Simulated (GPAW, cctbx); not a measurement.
# Spherical atoms fitted to a bonded crystal: SrVO₃

SrVO₃ in the cubic space group Pm3̄m, with a = 3.878 Å. X-ray intensities were simulated from a PBE density from GPAW (a 550 eV cutoff and 5 × 5 × 5 k-points), with known thermal motion and noise (60,000 counts for the strongest reflection, and 0.5 % on top), and then refined in cctbx with spherical atoms, as is usual. The goodness of fit tells how far the misfit exceeds the noise, for three ranges of the data; d is the spacing of the reflecting planes.

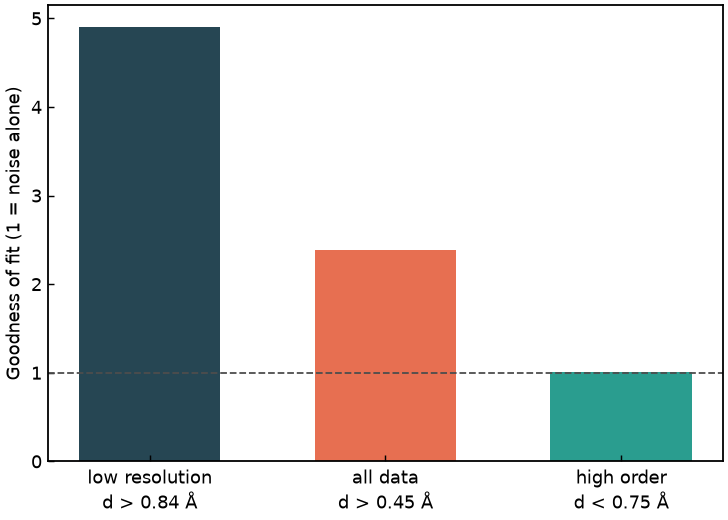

With the low-resolution data alone the goodness of fit is 4.9, with the high-order data 1.0. The shared and shifted outer electrons show at low angles; at high angles the cores do nearly all of the scattering, and they stay spherical. In all three fits the displacement parameters stay within 5 % or three standard uncertainties of the true ones.

Wall times of the underlying runs (SrVO3), on shared hosts:

| program | run | level | atoms | k-mesh | cutoff | hardware | runs | wall time |
| --- | --- | --- | --- | --- | --- | --- | --- | --- |
| GPAW | SCF and density | PBE, spin-polarised | 5 | 5×5×5 | 550 eV | 4 MPI ranks of Arm Neoverse V1 | 1 | 12 s |
| cctbx | simulated reflections | – | – | – | – | 1 thread of Arm Neoverse V1 | 1 | 0.24 s |
| cctbx | refinement | – | – | – | – | 1 thread of Arm Neoverse V1 | 3 | 0.32 to 0.33 s each |

Each time is that of one step. Some steps read the files of earlier runs, which need not all be listed here.
